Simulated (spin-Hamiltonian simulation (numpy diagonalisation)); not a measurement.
# Muonium with a hyperfine coupling of 531 MHz

Computed from the exact levels of a muon and an electron spin that couple to one another. The muon's hyperfine coupling is 531 MHz, the same in all directions. In the right-hand plot larger points have a larger amplitude, and those under 0.02 are left out.

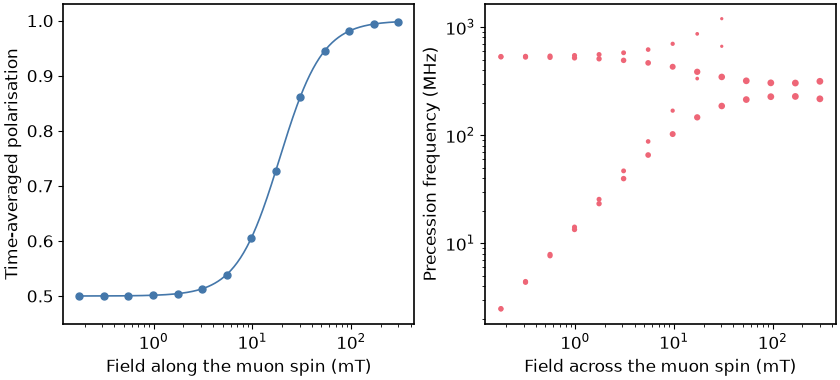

At low field half of the polarisation is lost to oscillations between muon and electron. A field along the spin restores it: P = 1/2 + x²/(2(1 + x²)) with x = B/B₀ (the line). B₀ is the hyperfine coupling over the summed gyromagnetic ratios, 18.9 mT here, and there P is 0.75. At 300 mT across the spin two frequencies remain, 216.50 and 314.50 MHz; their sum is the hyperfine coupling.
